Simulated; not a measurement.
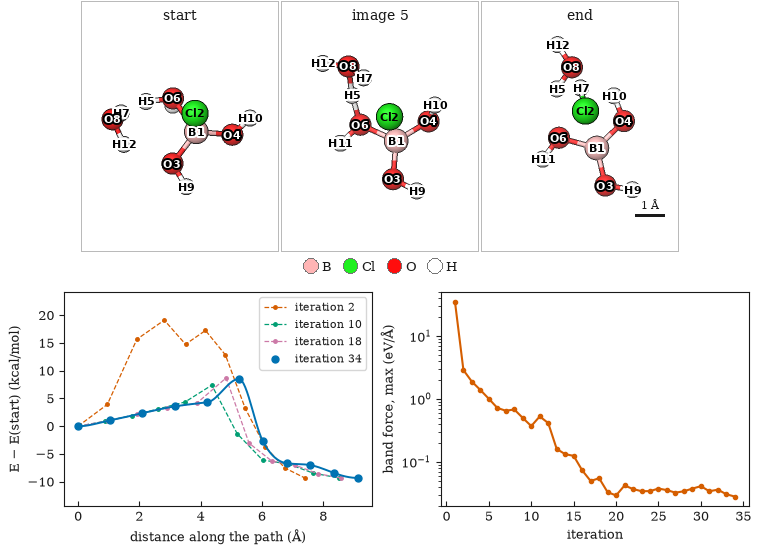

NEB run on BH$_{6}$O$_{4}$Cl. Images are numbered from 0 (start) to 10 (end). The plot follows the band through its iterations. The picture is a ball-and-stick view, seen at a tilt.

These are results of an electronic-structure code, RKS B3LYP-D4/def2-SVP, not measurements. Run with 9 movable images; climbing image; force threshold 0.03 eV/Å; iteration limit 58; starting path through a guess of the saddle point.

> Did the band converge, and can the barrier be trusted?

The result is final at these settings. The band converged in 34 iterations. The largest component of the band force went from 36 to 0.028 eV/Å. The climbing image converged on the top of the path. Its vibrational analysis gives one imaginary mode (396i cm⁻¹), as a transition state must have. The first iteration put the highest image at 175.5 kcal/mol. The highest point, image 5, lies 8.5 kcal/mol above the start and 17.8 kcal/mol above the end; the end is at −9.3 kcal/mol relative to the start.

The run took 16 min on 2 threads of AMD EPYC 7R43 64-Core Processor (Zen 3), with other jobs on the host, peak memory 0.31 GiB.
